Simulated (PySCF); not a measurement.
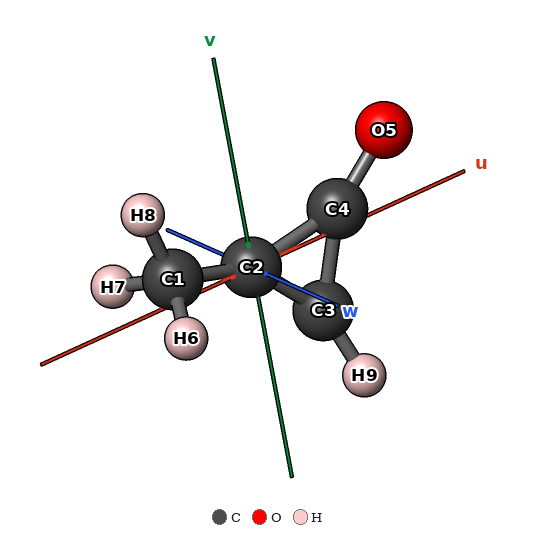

The lines u, v and w are the principal axes of the static dipole polarisability. Geometry: a frame of a GFN2-xTB molecular-dynamics simulation, not a minimum. Computed with PBE0/def2-SVPD (PySCF 2.14.0).

Along which axis is the molecule most polarisable, and along which least?

Most along u (close to the long direction C1···O5), least along w.

Give the three principal values.

u 63.5, v 52.0, w 33.9 bohr³; mean 49.8, anisotropy 25.8 bohr³.

Time and hardware: the TDDFT PBE0/def2-SVPD run behind this (9 atoms in its input) took 6 s of wall time on one thread of Arm Neoverse V2, with a peak memory of 0.56 GiB. The host was shared with other jobs.
